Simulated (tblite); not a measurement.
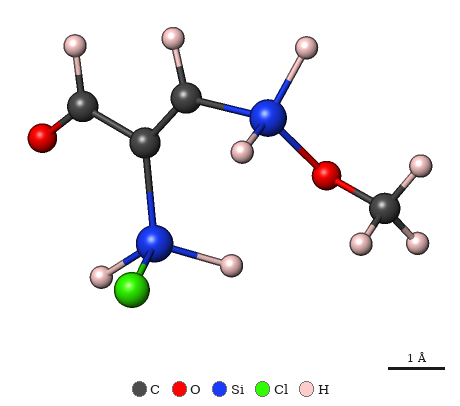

Starting structure of C₄H₉ClO₂Si₂. Style: ball-and-stick. Shown from a free direction.

Level of theory: GFN2-xTB geometry optimisation, gas phase (tblite 0.8.0).

```xyz
18

C     2.5110   -1.7574   -0.7026
O     1.7029   -0.6953   -0.1932
Si    0.5925   -1.0646    0.9894
C    -0.5840    0.3465    1.2453
C    -1.2004    1.1404    0.3654
C    -2.0827    2.1915    0.9480
O    -2.6578    3.0541    0.2959
Si   -1.1018    1.1459   -1.4753
Cl   -1.9563   -0.6548   -2.0016
H     3.1032   -2.2219    0.0887
H     3.1819   -1.3336   -1.4474
H     1.8803   -2.5116   -1.2006
H    -0.1774   -2.2655    0.5933
H     1.2922   -1.3490    2.2528
H    -0.7470    0.4846    2.3211
H    -2.1820    2.1677    2.0618
H    -1.8723    2.2058   -2.1743
H     0.2889    1.1235   -1.9782
```

### Where does the relaxation end?

Cl9 moves most after the best rigid fit: 0.83 Å. By element the largest moves are Cl 0.83 Å, H 0.67 Å, O 0.54 Å, C 0.37 Å, Si 0.28 Å. Near-neighbour distances that change, for instance: C5–Si8 1.843 → 1.898 Å, O2–Si3 1.664 → 1.618 Å, Si8–Cl9 2.061 → 2.022 Å, C1–O2 1.428 → 1.396 Å. Bond angles that change, for instance: C1–O2–Si3 117.8° → 129.3°, O2–Si3–C4 110.6° → 101.4°, C5–Si8–H17 116.4° → 110.1°. Among other motions, groups turn about C5–Si8 by about 25°. The energy falls by 27.9 kJ/mol in 99 geometry steps.

Step by step:

```csv
step,"E − E(0), kJ/mol"
0,0.00
1,-10.72
2,-13.75
3,-14.83
4,-15.50
5,-16.03
6,-16.54
7,-16.94
8,-17.26
9,-17.57
10,-17.93
15,-19.67
19,-20.87
24,-21.80
29,-22.37
33,-23.13
38,-24.12
43,-24.98
47,-25.44
52,-25.86
57,-26.17
62,-26.84
66,-27.14
71,-27.37
76,-27.66
80,-27.77
85,-27.83
90,-27.86
94,-27.88
99,-27.89
```

Final geometry:

```xyz
18

C     2.2657   -1.5299   -0.8612
O     1.3652   -0.7826   -0.0994
Si    0.4458   -1.2491    1.1482
C    -0.6545    0.2598    1.3848
C    -1.1400    1.0802    0.4424
C    -1.8858    2.2673    0.8584
O    -2.1650    3.1841    0.1260
Si   -0.9029    0.9526   -1.4363
Cl   -1.1920   -0.9691   -1.9953
H     3.0390   -1.9737   -0.2305
H     2.7318   -0.8601   -1.5845
H     1.7440   -2.3274   -1.3937
H    -0.3511   -2.4491    0.8800
H     1.2665   -1.4632    2.3461
H    -0.9037    0.4885    2.4176
H    -2.1670    2.2905    1.9315
H    -1.9435    1.7043   -2.1252
H     0.4386    1.3830   -1.8203
```

The end point in the same view:

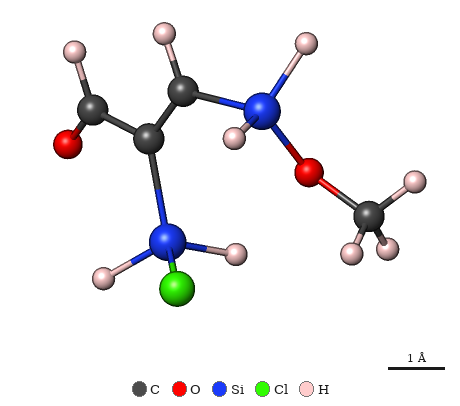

Cost: the GFN2-xTB geometry optimisation behind this (18 atoms in its input) needed 1.1 s of wall time on one thread of Arm Neoverse V1, with a peak memory of 0.18 GiB. The host was shared with other jobs, which can slow a run.
